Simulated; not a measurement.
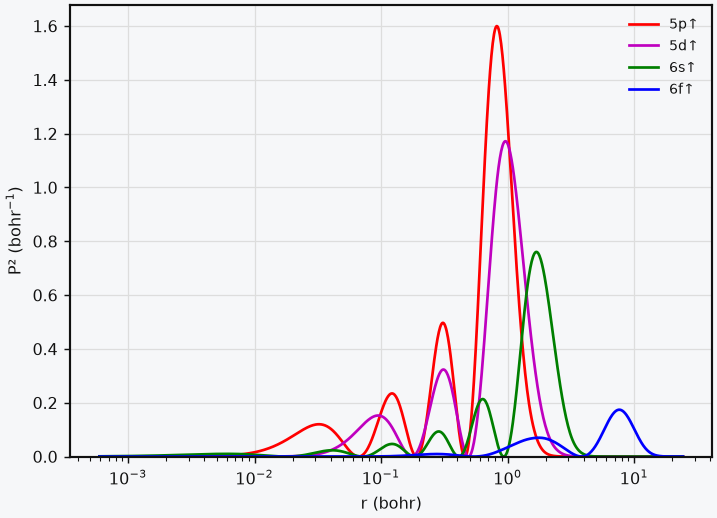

System: the astatine ion At²⁺, configuration [Xe] 4f14 5d10 6s2 6p2 6f1 (high spin). All numbers are computed, not measured: scalar-relativistic Kohn-Sham, SCAN, spin-polarised, spherical densities, finite nucleus (the in-house radial solver).

The plot shows the radial probability densities P² of 6f up, 5p up, 6s up and 5d up.

### Describe it and give its main numbers.

5p up: outer maximum at 0.820 bohr, ⟨r⟩ = 0.894 bohr, 3 nodes, eigenvalue −144.9 eV; 5d up: outer maximum at 0.960 bohr, ⟨r⟩ = 1.12 bohr, 2 nodes, eigenvalue −65.9 eV; 6s up: outer maximum at 1.69 bohr, ⟨r⟩ = 1.87 bohr, 5 nodes, eigenvalue −44.2 eV; 6f up: outer maximum at 7.60 bohr, ⟨r⟩ = 7.63 bohr, 2 nodes, eigenvalue −5.21 eV.

Run time: the run behind this took 0.37 s on one thread (processor not recorded).
